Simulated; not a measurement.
**Geometry relaxation, with input and output: C₂H₈AlClO (part 2 of 2)**

Continued. System: C₂H₈AlClO. Method: RKS PBE0-D4/def2-SVP. The input holds or restrains some coordinates.

Geometry of the input (Å):
```
Al 0.0822  0.0528  -0.0450
Cl 2.0184  0.1557  -1.2984
C  0.5432  -0.8875  1.6518
C  -1.4041  -0.3856  -1.2997
H  1.3402  1.3092  -0.6609
O  0.3917  1.7920  0.0422
H  1.4577  -0.5293  2.1371
H  -0.2535  -0.8006  2.3966
H  0.6806  -1.9600  1.4933
H  -1.4500  -1.4569  -1.5080
H  -2.3823  -0.1239  -0.8861
H  -1.3401  0.1139  -2.2725
H  0.3159  2.7201  0.2496
```

**Trajectory as extended XYZ, continued**
```
13
Properties=species:S:1:pos:R:3:forces:R:3 step=3 energy=-23352.49819
Al    0.0830    0.0398   -0.0474   -0.8507  -1.2661   0.3465
Cl    2.0213    0.1935   -1.2924    0.9550  -0.7615  -0.7511
C     0.4884   -0.8951    1.6177    0.0071   0.0051   0.0052
C    -1.3929   -0.4128   -1.2424   -0.0054   0.0080  -0.0134
H     1.4391    1.4239   -0.7059   -0.8592   0.8676   0.7066
O     0.4396    1.7713    0.0065    1.0064   1.3235  -0.4392
H     1.4126   -0.5178    2.0874   -0.0276  -0.0170  -0.0087
H    -0.3247   -0.7881    2.3568    0.0096  -0.0136  -0.0010
H     0.6235   -1.9765    1.4460   -0.0053   0.0036   0.0202
H    -1.4048   -1.4905   -1.4783   -0.0187   0.0134  -0.0043
H    -2.3719   -0.1728   -0.7910    0.0105  -0.0182  -0.0127
H    -1.3290    0.1343   -2.1985   -0.0100  -0.0240   0.0336
H     0.3156    2.6908    0.2415   -0.2117  -0.1207   0.1185
13
Properties=species:S:1:pos:R:3:forces:R:3 step=4 energy=-23352.51591
Al    0.0764    0.0558   -0.0247   -0.8075  -1.3524   0.3193
Cl    1.9996    0.1445   -1.2990    0.9128  -0.7037  -0.7207
C     0.4854   -0.8967    1.6318   -0.0004   0.0291  -0.0214
C    -1.3899   -0.3917   -1.2330   -0.0156   0.0393   0.0341
H     1.4539    1.4015   -0.7341   -0.7087   0.8848   0.6693
O     0.4903    1.7750    0.0137    0.9005   1.0922  -0.3443
H     1.3904   -0.5011    2.1228   -0.0272  -0.0045  -0.0109
H    -0.3404   -0.8359    2.3607   -0.0032  -0.0148   0.0210
H     0.6613   -1.9684    1.4362   -0.0189   0.0061   0.0133
H    -1.3651   -1.4587   -1.5095   -0.0169  -0.0126   0.0017
H    -2.3753   -0.2011   -0.7761   -0.0446  -0.0166  -0.0110
H    -1.3404    0.1911   -2.1675   -0.0101  -0.0060   0.0037
H     0.2538    2.6856    0.1786   -0.1601   0.0592   0.0458
13
Properties=species:S:1:pos:R:3:forces:R:3 step=5 energy=-23352.47339 accepted=F
Al    0.1031    0.0673   -0.0120   -0.9628  -1.4962   0.3727
Cl    2.0125    0.0962   -1.3096    0.8818  -0.7254  -0.7011
C     0.4738   -0.9012    1.6452    0.0248  -0.0470   0.0179
C    -1.3916   -0.3537   -1.2014   -0.0952  -0.0155  -0.0565
H     1.5117    1.3793   -0.7619   -0.6757   0.9048   0.6057
O     0.5860    1.7684    0.0246   -0.3292   3.3078  -0.0607
H     1.3464   -0.4825    2.1766   -0.0439  -0.0421  -0.0203
H    -0.3760   -0.9042    2.3528    0.0517   0.0301  -0.0793
H     0.7003   -1.9606    1.4223   -0.0073   0.0688   0.0437
H    -1.3105   -1.4024   -1.5474   -0.0199   0.1152   0.0261
H    -2.3892   -0.2556   -0.7314    0.1337   0.0063  -0.0299
H    -1.3837    0.2860   -2.1025   -0.0348  -0.0660   0.0415
H     0.1171    2.6629    0.0447    1.0770  -2.0407  -0.1598
13
Properties=species:S:1:pos:R:3:forces:R:3 step=6 energy=-23352.52515
Al    0.1032    0.0507   -0.0442   -0.9327  -1.3170   0.3512
Cl    2.0338    0.1580   -1.3057    0.8890  -0.7316  -0.7177
C     0.4761   -0.8939    1.6222    0.0365  -0.0440   0.0278
C    -1.3939   -0.3887   -1.2199   -0.0341  -0.0105  -0.0664
H     1.4924    1.4142   -0.7350   -0.7574   0.8753   0.6764
O     0.5197    1.7687    0.0102    0.8840   1.1236  -0.2906
H     1.3731   -0.4970    2.1261   -0.0072  -0.0178   0.0011
H    -0.3602   -0.8281    2.3402    0.0028   0.0171  -0.0272
H     0.6493   -1.9691    1.4420    0.0011   0.0185   0.0101
H    -1.3609   -1.4531   -1.5112   -0.0043   0.0183  -0.0015
H    -2.3791   -0.2268   -0.7465    0.0563   0.0115   0.0095
H    -1.3758    0.2028   -2.1513   -0.0132  -0.0205   0.0203
H     0.2223    2.6622    0.1731   -0.1209   0.0771   0.0071
13
Properties=species:S:1:pos:R:3:forces:R:3 step=7 energy=-23352.53628
Al    0.1150    0.0558   -0.0376   -0.9282  -1.4319   0.3111
Cl    2.0418    0.1507   -1.3060    0.8799  -0.7052  -0.7049
C     0.4794   -0.9015    1.6254    0.0074  -0.0233   0.0050
C    -1.3884   -0.3735   -1.2147   -0.0241   0.0001  -0.0188
H     1.5052    1.4098   -0.7372   -0.7089   0.8852   0.6340
O     0.5497    1.7689    0.0278    0.7120   1.3456  -0.1482
H     1.3699   -0.5090    2.1434   -0.0059  -0.0055  -0.0044
H    -0.3677   -0.8341    2.3307    0.0105   0.0082  -0.0120
H     0.6514   -1.9767    1.4450   -0.0044   0.0181  -0.0002
H    -1.3529   -1.4345   -1.5193    0.0007   0.0306   0.0110
H    -2.3665   -0.2248   -0.7224    0.0408   0.0065  -0.0104
H    -1.3896    0.2279   -2.1397   -0.0043  -0.0122   0.0258
H     0.1527    2.6408    0.1047    0.0246  -0.1161  -0.0879
13
Properties=species:S:1:pos:R:3:forces:R:3 step=8 energy=-23352.55293
Al    0.1250    0.0546   -0.0245   -0.9167  -1.5570   0.2714
Cl    2.0500    0.1612   -1.2948    0.9121  -0.7351  -0.7372
C     0.4887   -0.9172    1.6297   -0.0084   0.0153  -0.0187
C    -1.3793   -0.3520   -1.2097    0.0035   0.0062   0.0305
H     1.4963    1.4093   -0.7181   -0.7174   0.9007   0.6679
O     0.5571    1.7672    0.0673    0.5767   1.6716  -0.1544
H     1.3882   -0.5405    2.1431    0.0009   0.0001  -0.0038
H    -0.3540   -0.8306    2.3376    0.0023  -0.0020   0.0071
H     0.6388   -1.9945    1.4483   -0.0022  -0.0062  -0.0051
H    -1.3554   -1.4129   -1.5123    0.0011   0.0022  -0.0004
H    -2.3526   -0.1932   -0.7142   -0.0127   0.0064   0.0024
H    -1.3786    0.2473   -2.1346    0.0071   0.0111  -0.0049
H     0.0756    2.6014   -0.0177    0.1537  -0.3132  -0.0547
13
Properties=species:S:1:pos:R:3:forces:R:3 step=9 energy=-23352.52599 accepted=F
Al    0.1384    0.0515   -0.0046   -0.9834  -1.7154   0.2643
Cl    2.0614    0.1736   -1.2764    0.9489  -0.7901  -0.7619
C     0.4994   -0.9371    1.6391    0.0142   0.0377  -0.0186
C    -1.3687   -0.3257   -1.1960    0.0241   0.0081   0.0250
H     1.4814    1.4035   -0.6865   -0.7413   0.9715   0.7219
O     0.5450    1.7697    0.0984   -0.2942   3.0345  -0.7250
H     1.4124   -0.5802    2.1429   -0.0034  -0.0111   0.0042
H    -0.3325   -0.8409    2.3583    0.0036   0.0070  -0.0056
H     0.6271   -2.0151    1.4456    0.0066  -0.0054  -0.0038
H    -1.3605   -1.3832   -1.5100   -0.0058  -0.0022  -0.0052
H    -2.3427   -0.1524   -0.7076   -0.0167   0.0028   0.0109
H    -1.3478    0.2831   -2.1143   -0.0078   0.0073  -0.0292
H    -0.0130    2.5532   -0.1889    1.0551  -1.5447   0.5230
13
Properties=species:S:1:pos:R:3:forces:R:3 step=10 energy=-23352.56360
Al    0.1294    0.0513   -0.0177   -0.9377  -1.6151   0.2559
Cl    2.0555    0.1727   -1.2849    0.9377  -0.7648  -0.7567
C     0.4955   -0.9244    1.6312    0.0003  -0.0050  -0.0012
C    -1.3768   -0.3391   -1.2050   -0.0026   0.0035   0.0088
H     1.4907    1.4072   -0.6900   -0.7420   0.9255   0.6941
O     0.5479    1.7664    0.0905    0.6652   1.6209  -0.1812
H     1.4010   -0.5545    2.1390   -0.0006  -0.0013  -0.0036
H    -0.3417   -0.8321    2.3449    0.0038   0.0015  -0.0001
H     0.6367   -2.0028    1.4481   -0.0001   0.0011  -0.0037
H    -1.3632   -1.3997   -1.5093   -0.0013   0.0041   0.0002
H    -2.3505   -0.1702   -0.7130   -0.0027   0.0056   0.0018
H    -1.3665    0.2606   -2.1301    0.0024   0.0052   0.0014
H     0.0418    2.5646   -0.1036    0.0776  -0.1811  -0.0155
13
Properties=species:S:1:pos:R:3:forces:R:3 step=11 energy=-23352.56936
Al    0.1342    0.0486   -0.0121   -0.9387  -1.6885   0.2616
Cl    2.0691    0.1809   -1.2648    0.9566  -0.7812  -0.7682
C     0.5027   -0.9308    1.6332    0.0010  -0.0015  -0.0100
C    -1.3744   -0.3261   -1.2009   -0.0063   0.0058  -0.0019
H     1.4870    1.4052   -0.6655   -0.7555   0.9513   0.7028
O     0.5350    1.7675    0.1024    0.7139   1.5695  -0.1879
H     1.4119   -0.5652    2.1372    0.0007  -0.0010  -0.0005
H    -0.3310   -0.8376    2.3505    0.0003   0.0005   0.0025
H     0.6400   -2.0088    1.4450    0.0010  -0.0027   0.0013
H    -1.3769   -1.3856   -1.5091   -0.0002   0.0049   0.0022
H    -2.3448   -0.1438   -0.7068   -0.0004   0.0006   0.0014
H    -1.3581    0.2765   -2.1243    0.0023   0.0005  -0.0004
H     0.0050    2.5190   -0.1846    0.0252  -0.0583  -0.0030
13
Properties=species:S:1:pos:R:3:forces:R:3 step=12 energy=-23352.56718 accepted=F
Al    0.1401    0.0450   -0.0088   -1.0873  -1.6532   0.0946
Cl    2.0757    0.1862   -1.2595    0.9689  -0.7819  -0.7318
C     0.5064   -0.9372    1.6276    0.0241  -0.0436   0.1267
C    -1.3791   -0.3161   -1.1989    0.1300  -0.0315   0.0684
H     1.4953    1.4007   -0.6390   -0.8040   1.0070   0.6171
O     0.5209    1.7690    0.0972    0.8225   1.4530  -0.0600
H     1.4141   -0.5675    2.1316    0.0157  -0.0111  -0.0006
H    -0.3244   -0.8385    2.3485   -0.0024   0.0050  -0.0203
H     0.6434   -2.0181    1.4528    0.0015   0.0344  -0.0263
H    -1.3783   -1.3761   -1.5036   -0.0307  -0.0146  -0.0147
H    -2.3474   -0.1330   -0.7018   -0.0066   0.0130  -0.0165
H    -1.3539    0.2832   -2.1237   -0.0241   0.0150   0.0028
H    -0.0129    2.5024   -0.2224   -0.0077   0.0085  -0.0393
13
Properties=species:S:1:pos:R:3:forces:R:3 step=13 energy=-23352.56998
Al    0.1346    0.0484   -0.0102   -0.9418  -1.7033   0.2556
Cl    2.0719    0.1827   -1.2590    0.9618  -0.7834  -0.7689
C     0.5047   -0.9326    1.6334   -0.0001  -0.0012  -0.0035
C    -1.3741   -0.3228   -1.2002   -0.0039   0.0034  -0.0002
H     1.4860    1.4048   -0.6589   -0.7595   0.9582   0.6998
O     0.5306    1.7684    0.1041    0.7270   1.5562  -0.1834
H     1.4152   -0.5681    2.1360    0.0005  -0.0005  -0.0004
H    -0.3274   -0.8395    2.3526    0.0010   0.0004   0.0011
H     0.6411   -2.0104    1.4440    0.0005  -0.0016   0.0000
H    -1.3807   -1.3825   -1.5075   -0.0001   0.0035   0.0015
H    -2.3441   -0.1363   -0.7068   -0.0002   0.0012   0.0004
H    -1.3548    0.2788   -2.1242    0.0013   0.0005   0.0001
H    -0.0030    2.5089   -0.2031    0.0134  -0.0334  -0.0023
```

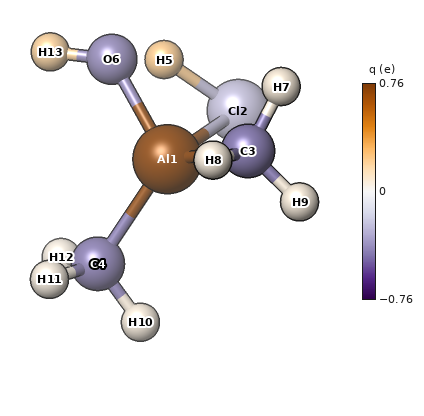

**Figure 1.** Mulliken charges, as the colour of each atom (ball-and-stick view, seen at a tilt; atoms are numbered from 1 in the order of the input). By element: Al +0.73, Cl −0.27, C −0.45 to −0.44, H +0.06 to +0.26 and O −0.41 e.

The PBE0-D4/def2-SVP run behind this (13 atoms in its input) needed 19 s of wall time on 8 threads of Arm Neoverse V1. The command was `dft run in.yaml --threads 8 --pin off --events-out ev --progress --plain --max-ram 19148MiB`. The host was shared with other jobs. The program was a development build.
